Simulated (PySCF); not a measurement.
**C4H11N (butylamine) at 4 levels**

Aim: a comparison of 4 runs (M06-2X/6-31G*, SVWN5/6-31G*, TPSS/6-31G*, SCS-MP2/6-31G*) of C4H11N (butylamine). The job is set up through a Python script.

The results are computed with PySCF 2.14.0.

1 further run of the same task is left out (set aside as unsound or not needed).

## (1) The structure to begin with

The species is C4H11N (16 atoms), meant as a singlet with charge 0. SMILES: `CCCCN`. Geometry: relaxed at PBE0-D4/def2-TZVP. This is one conformer, not always the lowest.

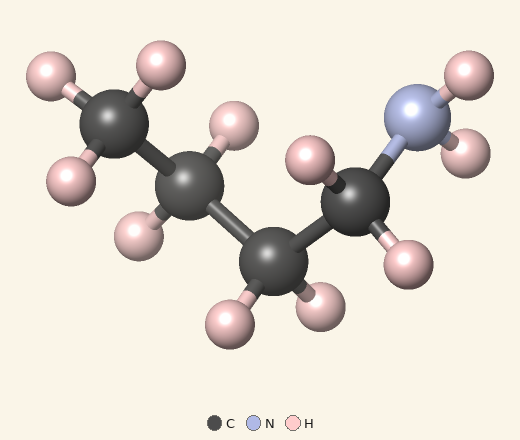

Viewed from a chosen angle; carbon dark grey, nitrogen light blue, hydrogen pink.

## (2) A single-point energy at M06-2X/6-31G(d) (spherical functions) (run 1)

The input, run.py:

```python
from pyscf import gto, dft

mol = gto.M(
    atom='''
C     -1.250500     0.067600     1.444100
C     -0.876000     0.855300     0.200000
C     -0.381200    -0.013100    -0.950000
C      0.882300    -0.804400    -0.651300
N      1.974000     0.078300    -0.267700
H     -0.379200    -0.422200     1.884700
H     -1.991200    -0.705900     1.217800
H     -1.676900     0.720300     2.209400
H     -0.101800     1.584200     0.454000
H     -1.744800     1.425500    -0.145100
H     -0.198700     0.621000    -1.826900
H     -1.166700    -0.718700    -1.245200
H      0.698100    -1.488300     0.183000
H      1.111700    -1.436300    -1.523600
H      2.799400    -0.453500    -0.024300
H      2.228300     0.680500    -1.042000
''',
    charge=0,
    basis='6-31g*',
    max_memory=1860,
    verbose=3,
)

mf = dft.RKS(mol, xc='m06-2x')
mf.conv_tol = 1e-10
mf.grids.level = 5
mf.kernel()
if not mf.converged:
    mf = mf.newton().run(mf.mo_coeff, mf.mo_occ)

energy = mf.e_tot
print(f'total energy: {energy:.8f} hartree')
```

The run is started by

```console
$ OMP_NUM_THREADS=1 python run.py
```

What it wrote:

```text
converged SCF energy = -213.674210941075
total energy: -213.67421094 hartree
```

It took 60 s on 1 thread of Arm Neoverse V2, shared host; peak memory 0.53 GiB.

## (3) A single-point energy at SVWN5/6-31G(d) (spherical functions) (run 2)

The input, input.py:

```python
from pyscf import gto, dft

system = gto.Mole()
system.atom = [
    ('C', (-1.250500, 0.067600, 1.444100)),
    ('C', (-0.876000, 0.855300, 0.200000)),
    ('C', (-0.381200, -0.013100, -0.950000)),
    ('C', (0.882300, -0.804400, -0.651300)),
    ('N', (1.974000, 0.078300, -0.267700)),
    ('H', (-0.379200, -0.422200, 1.884700)),
    ('H', (-1.991200, -0.705900, 1.217800)),
    ('H', (-1.676900, 0.720300, 2.209400)),
    ('H', (-0.101800, 1.584200, 0.454000)),
    ('H', (-1.744800, 1.425500, -0.145100)),
    ('H', (-0.198700, 0.621000, -1.826900)),
    ('H', (-1.166700, -0.718700, -1.245200)),
    ('H', (0.698100, -1.488300, 0.183000)),
    ('H', (1.111700, -1.436300, -1.523600)),
    ('H', (2.799400, -0.453500, -0.024300)),
    ('H', (2.228300, 0.680500, -1.042000)),
]
system.charge = 0
system.max_memory = 1860
system.verbose = 3
system.basis = '6-31g*'
system.build()

mf = dft.RKS(system, xc='svwn')
mf.grids.level = 5
mf.conv_tol = 1e-10
mf.kernel()
if not mf.converged:
    mf = mf.newton().run(mf.mo_coeff, mf.mo_occ)

etot = mf.e_tot
print('E(%s) = %.9f' % ('SVWN5', etot))
```

The run is started by

```console
$ OMP_NUM_THREADS=1 python input.py
```

What it wrote:

```text
converged SCF energy = -211.805302566394
E(SVWN5) = -211.805302566
```

Run time: 19 s. Hardware: 1 thread of Arm Neoverse V2, shared host; peak memory 0.33 GiB.

Run 3 isn't shown in full; the table further down has it.

## (4) A single-point energy at SCS-MP2/6-31G(d) (spherical functions) (run 4)

The input, job.py:

```python
# CCCCN
from pyscf import gto, scf, mp

mol = gto.Mole()
mol.atom = '''
C     -1.250500     0.067600     1.444100
C     -0.876000     0.855300     0.200000
C     -0.381200    -0.013100    -0.950000
C      0.882300    -0.804400    -0.651300
N      1.974000     0.078300    -0.267700
H     -0.379200    -0.422200     1.884700
H     -1.991200    -0.705900     1.217800
H     -1.676900     0.720300     2.209400
H     -0.101800     1.584200     0.454000
H     -1.744800     1.425500    -0.145100
H     -0.198700     0.621000    -1.826900
H     -1.166700    -0.718700    -1.245200
H      0.698100    -1.488300     0.183000
H      1.111700    -1.436300    -1.523600
H      2.799400    -0.453500    -0.024300
H      2.228300     0.680500    -1.042000
'''
mol.spin = 0
mol.basis = '6-31g*'
mol.max_memory = 1860
mol.verbose = 3
mol.charge = 0
mol.build()

myscf = scf.RHF(mol)
myscf.conv_tol = 1e-10
myscf.kernel()
if not myscf.converged:
    myscf = myscf.newton().run(myscf.mo_coeff, myscf.mo_occ)

pt = mp.MP2(myscf, frozen=5).run()
e_tot = myscf.e_tot + 1.2 * pt.e_corr_os + pt.e_corr_ss / 3
print('E = %.10f Eh' % e_tot)
```

The run is started by

```console
$ OMP_NUM_THREADS=1 python job.py
```

What it wrote:

```text
converged SCF energy = -212.313561512124
E(RMP2) = -212.998416431751  E_corr = -0.684854919626862
E(SCS-RMP2) = -212.994244758342  E_corr = -0.680683246218247
E = -212.9942447583 Eh
```

Wall time 2.4 s (1 thread of Arm Neoverse V2, shared host); peak memory 0.23 GiB.

## (5) All runs side by side

```
run                                 level  integration grid  frozen core orbitals  energy (Eh)  dipole moment (D) of the reference  HOMO energy (eV)  LUMO energy (eV)  wall time
  1   M06-2X/6-31G* (spherical functions)                 5                     –  -213.674211                                1.38             -7.96              3.34       60 s
  2    SVWN5/6-31G* (spherical functions)                 5                     –  -211.805303                                1.39             -4.88              1.37       19 s
  3     TPSS/6-31G* (spherical functions)                 5                     –  -213.821073                                1.35             -5.00              1.86       60 s
  4  SCS-MP2/6-31G* (spherical functions)                 –                     5  -212.994245                                1.45            -10.36              5.97      2.4 s
```

## (6) Outcome

| quantity | value |
| --- | --- |
| run 4: total energy | -212.99424 Eh |
| run 4: dipole moment (Hartree–Fock density) | 1.45 D |
| run 4: HOMO energy (Hartree–Fock orbitals) | -10.36 eV |
| run 4: LUMO energy (Hartree–Fock orbitals) | 5.97 eV |
| run 4: HOMO–LUMO gap (Hartree–Fock orbitals) | 16.33 eV |
| run 4: correlation energy (5 core orbitals frozen) | -680.7 mEh |

**Reading.** Over runs 1, 2, 3 the dipole moment (its size) runs from 1.35 D (TPSS/6-31G*) to 1.39 D (SVWN5/6-31G*). Over runs 1, 2, 3 the HOMO–LUMO gap runs from 6.25 eV (SVWN5/6-31G*) to 11.30 eV (M06-2X/6-31G*). Totals of different functionals can't be ranked against each other. All runs together took 2.4 min, the longest 60 s.
